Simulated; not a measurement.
# Run report: C₄H₁₃NSi, nudged elastic band (part 2 of 2)

Continued. System: C₄H₁₃NSi. Method: RHF/cc-pVDZ. One setting was made poor on purpose. It belongs to a series of runs on one base structure; here: band between the two ends.

Geometry of the input (Å):
```
Si 0.0714  -0.1108  0.3017
H  -0.0802  -0.2586  1.7779
C  1.9026  0.0413  -0.1383
H  2.4430  -0.8775  0.1038
H  2.0567  0.2602  -1.1988
H  2.3511  0.8595  0.4330
C  -0.8285  1.4714  -0.2264
H  -1.8896  1.4272  0.0366
H  -0.3978  2.3488  0.2661
H  -0.7573  1.6261  -1.3077
N  -0.5997  -1.5717  -0.3947
C  -1.7849  -2.1829  0.1683
H  -1.8840  -1.9303  1.2248
H  -2.7077  -1.8693  -0.3409
H  -1.7267  -3.2748  0.0959
C  -0.3899  -1.9265  -1.7813
H  -1.2126  -1.5979  -2.4327
H  0.5319  -1.4850  -2.1635
H  -0.2994  -3.0131  -1.8920
```

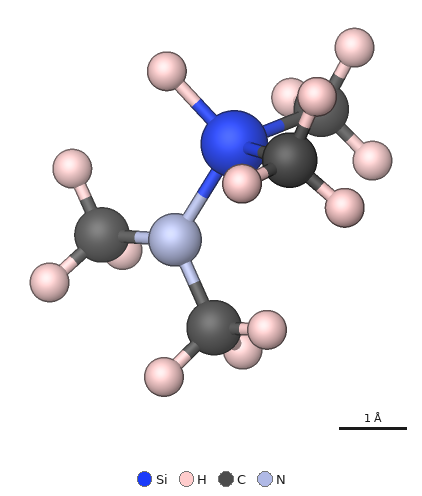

Fig. 1: The starting structure (ball-and-stick view, seen at a tilt).

```
Total energy: -13668.42030477 eV, -502.3051814123 hartree
Atom 0 at    -0.438020     0.024002     0.492992 Å, force    -0.089839     0.113553     0.006821 eV/Å
Atom 1 at     0.790532     0.002324     1.360226 Å, force     0.158975    -0.037181     0.008457 eV/Å
Atom 2 at     1.800621    -0.044160     0.201465 Å, force    -0.008281     0.129465     0.097537 eV/Å
Atom 3 at     2.173792    -1.057123     0.343372 Å, force    -0.044017    -0.037114    -0.000441 eV/Å
Atom 4 at     1.769259     0.213647    -0.858278 Å, force     0.035688    -0.043104     0.007654 eV/Å
Atom 5 at     2.438648     0.670708     0.723103 Å, force    -0.004188     0.032531    -0.018274 eV/Å
Atom 6 at    -0.731524     1.563942    -0.593452 Å, force     0.039530    -0.168045     0.032273 eV/Å
Atom 7 at    -1.730931     1.473648    -1.029477 Å, force    -0.001102     0.058970     0.001368 eV/Å
Atom 8 at    -0.713941     2.473802     0.009334 Å, force     0.042169     0.003082     0.009083 eV/Å
Atom 9 at    -0.010848     1.671790    -1.408496 Å, force    -0.053071     0.008294    -0.031275 eV/Å
Atom 10 at    -0.840630    -1.456276    -0.326171 Å, force    -0.086460     0.002303    -0.069232 eV/Å
Atom 11 at    -1.626932    -2.489557     0.316410 Å, force     0.029367    -0.018646    -0.017849 eV/Å
Atom 12 at    -1.680708    -2.314408     1.390479 Å, force    -0.007584     0.000229    -0.009615 eV/Å
Atom 13 at    -2.653374    -2.529043    -0.072229 Å, force     0.004883    -0.007675    -0.013078 eV/Å
Atom 14 at    -1.178753    -3.477760     0.160330 Å, force     0.004005     0.002585     0.008675 eV/Å
Atom 15 at    -0.679186    -1.653953    -1.750230 Å, force    -0.011904    -0.024570    -0.008220 eV/Å
Atom 16 at    -1.634371    -1.593894    -2.289096 Å, force     0.009551    -0.011325     0.003500 eV/Å
Atom 17 at    -0.010895    -0.904517    -2.174856 Å, force    -0.026410    -0.004521    -0.016490 eV/Å
Atom 18 at    -0.244138    -2.637171    -1.963827 Å, force     0.008688     0.001169     0.009107 eV/Å
Dipole moment:     0.061681    -0.039637    -0.228189 e Å
this run last wrote the band of iteration 14 to [file]
```

**The last band as extended XYZ (Å, eV, eV/Å)**
```
19
Properties=species:S:1:pos:R:3:forces:R:3 image=0 energy=-13672.52894
Si    0.0714   -0.1108    0.3017    0.0041   0.0017  -0.0268
H    -0.0802   -0.2586    1.7779    0.0010   0.0001   0.0026
C     1.9026    0.0413   -0.1383    0.0017  -0.0094  -0.0063
H     2.4430   -0.8775    0.1038   -0.0046   0.0067  -0.0002
H     2.0567    0.2602   -1.1988   -0.0038  -0.0012   0.0121
H     2.3511    0.8595    0.4330    0.0033   0.0039   0.0019
C    -0.8285    1.4714   -0.2264   -0.0051  -0.0054   0.0026
H    -1.8896    1.4272    0.0366    0.0021   0.0034  -0.0004
H    -0.3978    2.3488    0.2661    0.0008   0.0028   0.0027
H    -0.7573    1.6261   -1.3077    0.0013  -0.0019   0.0032
N    -0.5997   -1.5717   -0.3947   -0.0115  -0.0057   0.0127
C    -1.7849   -2.1829    0.1683    0.0030   0.0000  -0.0097
H    -1.8840   -1.9303    1.2248    0.0012   0.0009  -0.0034
H    -2.7077   -1.8693   -0.3409    0.0083  -0.0044   0.0066
H    -1.7267   -3.2748    0.0959   -0.0014   0.0076  -0.0007
C    -0.3899   -1.9265   -1.7813    0.0079   0.0026  -0.0119
H    -1.2126   -1.5979   -2.4327    0.0106  -0.0058   0.0056
H     0.5319   -1.4850   -2.1635   -0.0175  -0.0089   0.0100
H    -0.2994   -3.0131   -1.8920   -0.0017   0.0130  -0.0005
19
Properties=species:S:1:pos:R:3:forces:R:3 image=1 energy=-13672.52281
Si    0.0239   -0.0740    0.2855   -0.0033   0.0027   0.0051
H    -0.2550   -0.1695    1.7470    0.0020  -0.0012   0.0008
C     1.8930   -0.0226    0.0053   -0.0027   0.0005  -0.0070
H     2.3699   -0.9223    0.4027   -0.0003   0.0008  -0.0003
H     2.1440    0.0520   -1.0568    0.0016   0.0012   0.0005
H     2.3295    0.8459    0.5079    0.0000   0.0007   0.0005
C    -0.7364    1.5291   -0.3777    0.0014  -0.0002   0.0014
H    -1.8168    1.5516   -0.2089   -0.0004  -0.0006   0.0017
H    -0.2985    2.4011    0.1181   -0.0001   0.0008  -0.0004
H    -0.5623    1.6369   -1.4529   -0.0026  -0.0004   0.0007
N    -0.6737   -1.5115   -0.4245    0.0058  -0.0093   0.0003
C    -1.6566   -2.3342    0.2439   -0.0009   0.0056  -0.0026
H    -1.6811   -2.1166    1.3114   -0.0002   0.0007   0.0000
H    -2.6695   -2.1812   -0.1534   -0.0022   0.0015   0.0003
H    -1.4187   -3.3983    0.1288   -0.0021   0.0010  -0.0012
C    -0.5728   -1.7802   -1.8413    0.0006  -0.0006  -0.0012
H    -1.5206   -1.6028   -2.3675    0.0015   0.0002  -0.0016
H     0.1836   -1.1465   -2.3082    0.0026  -0.0022   0.0013
H    -0.2834   -2.8210   -2.0277   -0.0006  -0.0011   0.0017
19
Properties=species:S:1:pos:R:3:forces:R:3 image=2 energy=-13672.51888
Si   -0.0381   -0.0235    0.2612   -0.0017   0.0083   0.0315
H    -0.4102   -0.0472    1.7047   -0.0058   0.0048   0.0036
C     1.8486   -0.1035    0.1151   -0.0708   0.0168  -0.0305
H     2.2435   -1.0041    0.5926    0.0045  -0.0006   0.0044
H     2.1603   -0.1120   -0.9340    0.0283  -0.0026   0.0039
H     2.3072    0.7678    0.5922    0.0261  -0.0011   0.0030
C    -0.6363    1.5966   -0.5136    0.0365  -0.0245   0.0019
H    -1.7251    1.6794   -0.4605    0.0057  -0.0062   0.0015
H    -0.2029    2.4509    0.0157    0.0010   0.0082  -0.0117
H    -0.3399    1.6746   -1.5643   -0.0161   0.0103   0.0093
N    -0.8336   -1.4040   -0.4529   -0.0154  -0.0184  -0.0099
C    -1.4980   -2.4397    0.3038   -0.0074  -0.0031   0.0131
H    -1.5210   -2.1897    1.3641   -0.0021  -0.0006  -0.0018
H    -2.5354   -2.5741   -0.0275    0.0026   0.0002  -0.0059
H    -0.9946   -3.4100    0.2004    0.0066   0.0015  -0.0006
C    -0.7702   -1.6764   -1.8702    0.0161   0.0073  -0.0028
H    -1.7709   -1.7508   -2.3134   -0.0036  -0.0022   0.0019
H    -0.2397   -0.8817   -2.3984   -0.0070  -0.0007  -0.0099
H    -0.2452   -2.6166   -2.0833    0.0026   0.0025  -0.0010
19
Properties=species:S:1:pos:R:3:forces:R:3 image=3 energy=-13672.30477
Si   -0.0215   -0.0183    0.3082    0.4321  -0.1089  -0.0673
H    -0.0226   -0.0240    1.7836   -0.7917  -0.0158   0.3372
C     1.8391   -0.0685    0.0097    0.1568   0.0583  -0.2341
H     2.2435   -1.0578    0.2401   -0.0050  -0.0066  -0.0333
H     2.0589    0.1711   -1.0303    0.2867  -0.0536  -0.1563
H     2.3645    0.6587    0.6405   -0.1216   0.0108  -0.0683
C    -0.6953    1.5522   -0.5372   -0.0208  -0.1073   0.0914
H    -1.7124    1.4147   -0.9158    0.0201  -0.0160   0.0919
H    -0.6884    2.4347    0.1072    0.0496  -0.0251   0.0575
H    -0.0476    1.7649   -1.3935   -0.0649   0.0818  -0.0258
N    -0.7965   -1.4471   -0.3403   -0.0176   0.0823  -0.0226
C    -1.5945   -2.4403    0.3402    0.0590   0.0401   0.0067
H    -1.6316   -2.2522    1.4128    0.0290   0.0546   0.0217
H    -2.6281   -2.4631   -0.0324    0.0303   0.0509   0.0210
H    -1.1797   -3.4461    0.1920   -0.0052   0.0210   0.0450
C    -0.6990   -1.6673   -1.7669    0.0106   0.0012   0.0042
H    -1.6715   -1.5942   -2.2704   -0.0161  -0.0182   0.0150
H    -0.0392   -0.9269   -2.2235   -0.0242  -0.0266  -0.0740
H    -0.2793   -2.6546   -1.9924   -0.0069  -0.0228  -0.0100
19
Properties=species:S:1:pos:R:3:forces:R:3 image=4 energy=-13668.42030
Si   -0.4380    0.0240    0.4930   -0.0898   0.1136   0.0068
H     0.7905    0.0023    1.3602    0.1590  -0.0372   0.0085
C     1.8006   -0.0442    0.2015   -0.0083   0.1295   0.0975
H     2.1738   -1.0571    0.3434   -0.0440  -0.0371  -0.0004
H     1.7693    0.2136   -0.8583    0.0357  -0.0431   0.0077
H     2.4386    0.6707    0.7231   -0.0042   0.0325  -0.0183
C    -0.7315    1.5639   -0.5935    0.0395  -0.1680   0.0323
H    -1.7309    1.4736   -1.0295   -0.0011   0.0590   0.0014
H    -0.7139    2.4738    0.0093    0.0422   0.0031   0.0091
H    -0.0108    1.6718   -1.4085   -0.0531   0.0083  -0.0313
N    -0.8406   -1.4563   -0.3262   -0.0865   0.0023  -0.0692
C    -1.6269   -2.4896    0.3164    0.0294  -0.0186  -0.0178
H    -1.6807   -2.3144    1.3905   -0.0076   0.0002  -0.0096
H    -2.6534   -2.5290   -0.0722    0.0049  -0.0077  -0.0131
H    -1.1788   -3.4778    0.1603    0.0040   0.0026   0.0087
C    -0.6792   -1.6540   -1.7502   -0.0119  -0.0246  -0.0082
H    -1.6344   -1.5939   -2.2891    0.0096  -0.0113   0.0035
H    -0.0109   -0.9045   -2.1749   -0.0264  -0.0045  -0.0165
H    -0.2441   -2.6372   -1.9638    0.0087   0.0012   0.0091
19
Properties=species:S:1:pos:R:3:forces:R:3 image=5 energy=-13670.93448
Si   -1.1522    0.1123    0.6099   -0.2950   0.0156   0.0098
H     1.2785    0.0132    1.1227    0.2174  -0.0172  -0.0712
C     2.0963   -0.0924    0.4042    0.1191   0.0295   0.0405
H     2.4328   -1.1275    0.3982    0.0367  -0.0588   0.0470
H     1.7731    0.1853   -0.5975    0.0003  -0.0107   0.0680
H     2.9080    0.5632    0.7120    0.1331   0.0214   0.0212
C    -0.8570    1.5394   -0.6499    0.0831  -0.0901   0.0504
H    -1.7757    1.6353   -1.2405   -0.0465   0.0680  -0.0570
H    -0.7280    2.4666   -0.0828   -0.0331   0.0050  -0.0558
H    -0.0183    1.4496   -1.3434   -0.0412  -0.0475  -0.0342
N    -1.1203   -1.3444   -0.3362   -0.0953   0.0609  -0.0463
C    -1.6669   -2.5433    0.2808   -0.0172   0.0154   0.0133
H    -1.7643   -2.3967    1.3562   -0.0316  -0.0372  -0.0058
H    -2.6606   -2.7750   -0.1183    0.0045  -0.0873  -0.0201
H    -1.0252   -3.4129    0.1109    0.0587   0.0254  -0.0059
C    -0.7994   -1.5378   -1.7391   -0.0127   0.0365   0.0346
H    -1.6989   -1.5787   -2.3633   -0.0250  -0.0124  -0.0181
H    -0.1623   -0.7392   -2.1123   -0.0609   0.0381  -0.0006
H    -0.2610   -2.4810   -1.8801    0.0056   0.0453   0.0301
19
Properties=species:S:1:pos:R:3:forces:R:3 image=6 energy=-13671.16507
Si   -1.4660    0.1528    0.5659   -0.0238   0.0094  -0.0172
H     1.6906    0.1888    1.2523    0.0262   0.0098   0.0103
C     2.4460   -0.1294    0.5328    0.0089  -0.0069   0.0072
H     2.4899   -1.2188    0.5144    0.0115  -0.0042  -0.0001
H     2.1865    0.2412   -0.4592    0.0192  -0.0068   0.0037
H     3.4157    0.2724    0.8273    0.0211  -0.0068   0.0050
C    -1.0088    1.5312   -0.7012    0.0147  -0.0025   0.0132
H    -1.7619    1.5965   -1.4956   -0.0089   0.0002  -0.0080
H    -0.9876    2.4948   -0.1844   -0.0150   0.0057  -0.0082
H    -0.0339    1.3874   -1.1768   -0.0068   0.0020   0.0008
N    -1.3521   -1.2961   -0.3782   -0.0266  -0.0097   0.0121
C    -1.7266   -2.5599    0.2369    0.0066   0.0050  -0.0128
H    -1.9701   -2.4138    1.2885   -0.0110  -0.0001  -0.0023
H    -2.6010   -2.9967   -0.2581    0.0056  -0.0141  -0.0044
H    -0.9094   -3.2859    0.1726    0.0065   0.0031   0.0072
C    -0.9798   -1.4662   -1.7701   -0.0046   0.0091   0.0039
H    -1.8401   -1.7678   -2.3783   -0.0052  -0.0117   0.0009
H    -0.5752   -0.5488   -2.1864   -0.0249   0.0064  -0.0161
H    -0.2177   -2.2460   -1.8708    0.0068   0.0121   0.0048
19
Properties=species:S:1:pos:R:3:forces:R:3 image=7 energy=-13671.19878
Si   -1.5289    0.1522    0.5238    0.0005  -0.0028  -0.0028
H     2.1043    0.3463    1.4666    0.0041   0.0010   0.0012
C     2.6827   -0.1145    0.6647    0.0005   0.0026   0.0035
H     2.1869   -1.0299    0.3391   -0.0008   0.0010  -0.0002
H     2.7579    0.5781   -0.1748    0.0058   0.0002   0.0005
H     3.6826   -0.3518    1.0300    0.0034  -0.0049  -0.0014
C    -1.1039    1.5263   -0.7586   -0.0075  -0.0014  -0.0005
H    -1.8418    1.5713   -1.5683    0.0014   0.0004  -0.0017
H    -1.1048    2.4971   -0.2553   -0.0014   0.0003  -0.0006
H    -0.1165    1.3864   -1.2125    0.0000  -0.0001   0.0011
N    -1.4485   -1.2963   -0.4252   -0.0035   0.0054   0.0033
C    -1.7275   -2.5713    0.2163    0.0009  -0.0013  -0.0011
H    -1.9484   -2.4259    1.2730   -0.0018   0.0005  -0.0004
H    -2.5873   -3.0668   -0.2475    0.0007  -0.0005  -0.0014
H    -0.8701   -3.2482    0.1365   -0.0001   0.0001   0.0015
C    -1.1453   -1.4637   -1.8340   -0.0006  -0.0004  -0.0001
H    -1.9893   -1.9198   -2.3631    0.0002  -0.0018  -0.0001
H    -0.9243   -0.5128   -2.3088   -0.0025   0.0001  -0.0006
H    -0.2792   -2.1205   -1.9703    0.0005   0.0017  -0.0001
19
Properties=species:S:1:pos:R:3:forces:R:3 image=8 energy=-13671.20552
Si   -1.7281    0.2177    0.4955   -0.0022  -0.0148  -0.0007
H     2.5692    0.2760    1.5500    0.0061  -0.0096  -0.0124
C     2.7686   -0.3118    0.6525   -0.0074  -0.0014   0.0050
H     1.8509   -0.8073    0.3321    0.0116   0.0077   0.0029
H     3.1258    0.3461   -0.1412   -0.0049  -0.0020   0.0015
H     3.5299   -1.0620    0.8712   -0.0061   0.0027   0.0023
C    -1.3708    1.6086   -0.7890    0.0035  -0.0036  -0.0048
H    -2.0471    1.5602   -1.6504   -0.0004  -0.0007  -0.0008
H    -1.5117    2.5819   -0.3109   -0.0016  -0.0037   0.0012
H    -0.3429    1.5690   -1.1674   -0.0011   0.0009  -0.0014
N    -1.4463   -1.2303   -0.4173    0.0002   0.0173   0.0004
C    -1.6292   -2.5174    0.2349    0.0011  -0.0005   0.0017
H    -1.9177   -2.3793    1.2762    0.0002   0.0000  -0.0013
H    -2.4103   -3.1038   -0.2612    0.0017   0.0019   0.0003
H    -0.7056   -3.1056    0.2114   -0.0009   0.0019   0.0005
C    -1.0618   -1.3879   -1.8077   -0.0016  -0.0023   0.0052
H    -1.8278   -1.9401   -2.3634    0.0018   0.0016   0.0004
H    -0.9207   -0.4270   -2.2925    0.0011   0.0029  -0.0006
H    -0.1259   -1.9511   -1.8913   -0.0011   0.0016   0.0006
```

**Key numbers**

| quantity | value |
| --- | --- |
| outcome | converged |
| highest image above the start | 4.109 eV |
| highest image above the end | 2.785 eV |
| wall time | 3 min (CPU time 11 min) |
| peak memory | 0.44 GiB |

A deliberately poor setting: loose force. Whether the highest image is a saddle point, and of what order, was not checked.

Hardware: 4 threads of Arm Neoverse V2. The host was shared with other jobs. The program was a development build.
